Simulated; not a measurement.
```xyz
6
charge 1, multiplicity 1
C    -1.0995   -0.9258   -0.6096
Si   -0.9264    0.5073    0.2895
O     0.8921    0.6554    0.4367
H    -1.7269   -1.6679   -1.0908
H     1.5452    0.0390    0.0712
H     1.3155    1.3919    0.9030
```

What structure does this define?

It has 6 atoms: 1 carbon, 3 hydrogen, 1 oxygen and 1 silicon (CH3OSi(+)). This geometry has Cs symmetry. All atoms lie on one plane. Coordination: 1 C bent; 1 Si bent; 1 O trigonal planar.

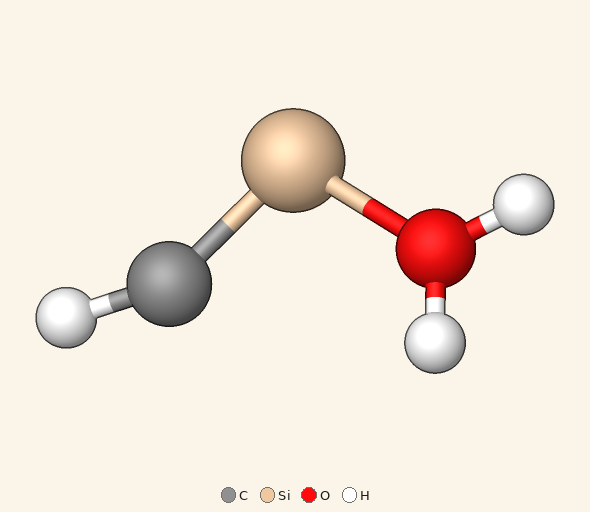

(Drawn from a calculation with the program.)

Run time: the PBE0-D4/def2-TZVPP run behind this (6 atoms in its input) took 2 s (wall time) on 2 threads of Arm Neoverse V1. The host was shared, and the program was a development build.
